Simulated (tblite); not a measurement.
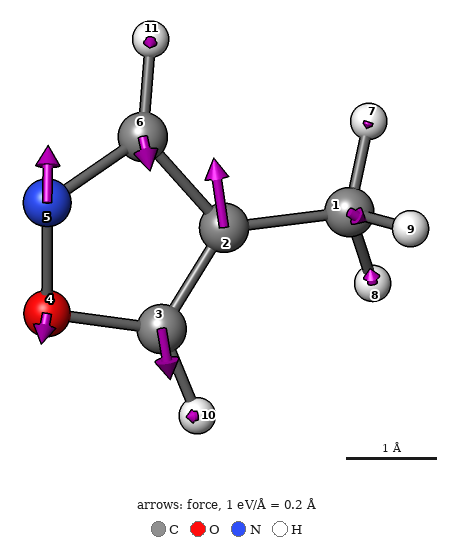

Starting geometry of C$_{4}$H$_{5}$NO (charge −1, multiplicity 2) with the computed forces as purple arrows. A ball-and-stick model, seen at a tilt.

Level of theory: GFN2-xTB geometry optimisation, gas phase in tblite 0.8.0. 

Is this structure relaxed? If not, where do the atoms go?

Answer. It isn't relaxed: the largest force vector, on C2, is 4.01 eV/Å. The final displacements follow the starting forces only in part (cosine between the two patterns 0.34). Over 44 geometry steps the energy falls by 0.804 eV. The largest move after the best rigid fit is that of N5, 0.34 Å. By element the largest moves are N 0.34 Å, H 0.28 Å, C 0.27 Å, O 0.18 Å. Among the contacts that change: C2–C3 1.322 → 1.418 Å, N5–C6 1.433 → 1.345 Å, C2–C6 1.452 → 1.379 Å, C3–O4 1.368 → 1.422 Å. Among the angles between lasting bonds that change: O4–C3–H10 123.4° → 113.2°, C2–C6–N5 105.2° → 113.8°, N5–C6–H11 126.1° → 118.4°.

Time and hardware: the GFN2-xTB geometry optimisation behind this (11 atoms in its input) needed 0.14 s of wall time on one thread of Arm Neoverse V2, with a peak memory of 0.18 GiB. The host was shared with other jobs.
